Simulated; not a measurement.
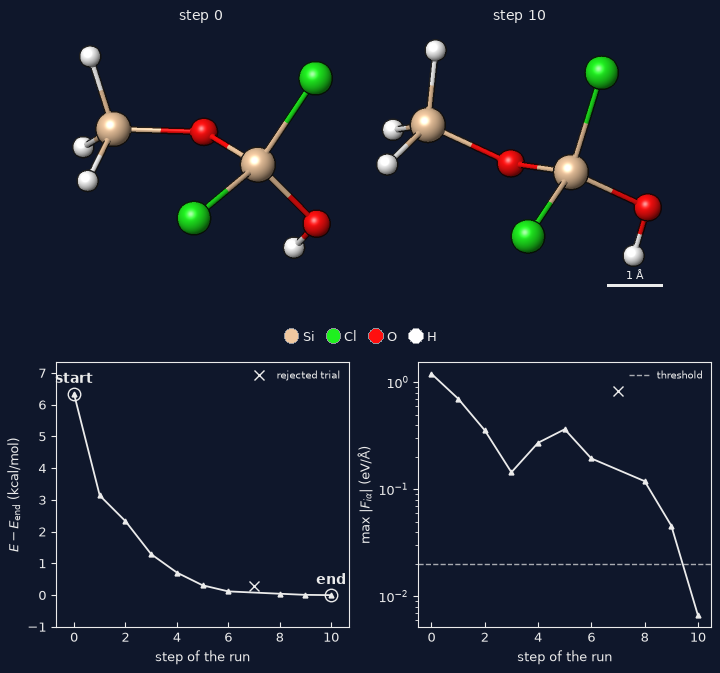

First and last geometry of a relaxation of Si$_{2}$H$_{4}$O$_{2}$Cl$_{2}$, with the history of the run. Style: ball-and-stick. Shown from a free direction.

The run prepares the start of a later molecular dynamics calculation, from a guessed geometry.

The calculation used RKS PBE0-D4/STO-3G. Settings: no spin polarisation; force threshold 0.02 eV/Å; at most 40 steps.

Did the run converge, and what did it change?

It converged. The largest moves after the best rigid fit, 0.63 Å, are those of Cl and O atoms. By element the largest moves are Cl 0.63 Å, O 0.63 Å, H 0.55 Å, Si 0.21 Å. Near-neighbour distances that change, for instance: O–Si 1.679 → 1.641 Å, Cl–Si 2.128 → 2.098 Å, O–Si 1.680 → 1.707 Å, H–Si 1.460 → 1.443 Å. Among the angles between lasting bonds that change: O–Si–Cl 109.5° → 104.8°, O–Si–H 109.5° → 105.1°, Si–O–H 109.5° → 105.6°. Among other motions, groups turn about O–Si by about 50°, O–Si by about 40°, O–Si by about 30°. Over 9 accepted moves (10 points after the start) the energy falls by 6.34 kcal/mol. The largest force component goes from 1.2 to 0.0067 eV/Å. The line search rejected the trial step at point 7 of the run, counted from 0. Cost: 45 s on 1 thread of Arm Neoverse V1 (shared host), peak memory 0.14 GiB.

Limits of the set-up: STO-3G is a minimal basis, so the numbers are rough.
